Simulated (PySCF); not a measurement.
# C3H3F3O: frequency calculation

- system: C3H3F3O (3,3,3-trifluoropropanal), SMILES O=CCC(F)(F)F
- method: B3LYP/pcSseg-1 displacements along normal modes, gas phase (PySCF 2.14.0)

The input sets isotopic masses.

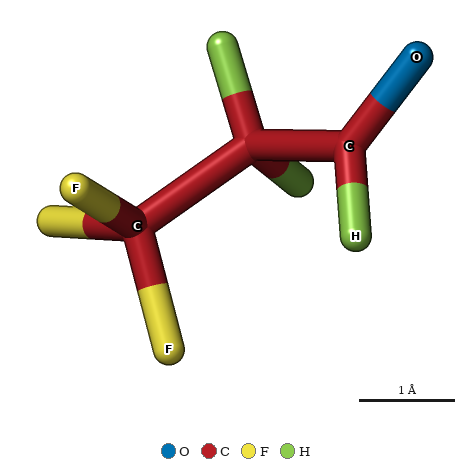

Fig. 1: The input geometry (stick view, seen at a tilt). Bond lengths as drawn: C–C 1.51 to 1.52 Å, C–F 1.35 Å, C–H 1.09 to 1.11 Å and C–O 1.20 Å.

### Input
```
{"job": {"xc": "B3LYP", "basis": "pcSseg-1", "grid": 2, "temperatures": [350, 1000], "kind": "vib", "mass_numbers": [16, 12, 12, 12, 19, 19, 19, 1, 1, 1]}, "charge": 0, "multiplicity": 1}
O      1.082358    -1.921295     0.572507
C      0.695928    -0.825714     0.882463
C      0.748140     0.359826    -0.072020
C      0.916372     1.689957     0.622653
F     -0.110572     1.939945     1.468170
F      2.050042     1.724656     1.356597
F      0.970929     2.708008    -0.256876
H      0.249631    -0.627652     1.881281
H     -0.196969     0.393434    -0.629806
H      1.557943     0.214070    -0.792101
```

The first line tells a small driver script what to run in PySCF; the rest is the geometry in Å.

Hardware: 1 CPU thread, shared host.

Run as:
```bash
OMP_NUM_THREADS=1 python <driver script> task.json out
```

### Log
```
mode    cm-1    km/mol   phi_rrr   E(+)/cm-1  E(-)/cm-1
  1     57.26    14.23      42.8      31.68      29.95
  2     89.75     2.29      -1.4      21.60      19.72
  3    179.20     5.92      10.5      33.53      31.95
  4    346.83     1.22       4.7      63.18      62.64
  5    374.62     5.05     -27.6      66.49      68.41
  6    444.65    16.21      -5.7      79.99      80.38
  7    522.98     1.00     -13.1      93.80      94.71
  8    552.21     5.37      21.7     100.26      98.62
  9    657.03    16.81      26.5     119.41     117.24
 10    752.51     0.79     -29.8     135.21     137.32
 11    859.18    11.33    -100.8     151.21     158.25
 12    990.41    69.64      14.1     179.18     178.10
 13   1032.03    11.73    -171.8     179.65     192.30
 14   1140.97   121.92     -23.1     204.97     206.15
 15   1164.46   234.88     230.7     218.50     201.51
 16   1257.27   174.71      15.2     226.96     225.79
 17   1279.23   133.09     -39.9     228.83     232.12
 18   1354.92   134.81      39.4     245.68     242.51
 19   1426.06    29.59      49.7     258.75     255.24
 20   1437.48    25.74      50.5     260.76     257.04
 21   1821.79   166.93     571.6     349.33     308.34
 22   2916.31    66.73   -1969.1     460.35     601.49
 23   3046.84     0.82    1599.3     609.97     495.12
 24   3118.94     0.15   -1411.8     515.02     616.38
```

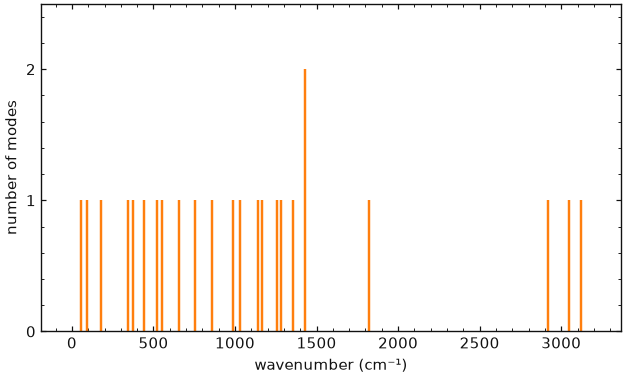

Fig. 2: Harmonic vibrational wavenumbers from the force constants; neighbouring modes closer than 14 cm⁻¹ are counted in one stick. 24 modes from 57 to 3119 cm⁻¹, none imaginary.

### Results in brief

| quantity | value |
| --- | --- |
| outcome | converged |
| wavenumbers, lowest and highest | 57 and 3119 cm⁻¹ |
| wall time | 12 min |
| peak memory | 0.73 GiB |

Hardware used: one thread of Arm Neoverse V1. The machine was shared with other jobs.
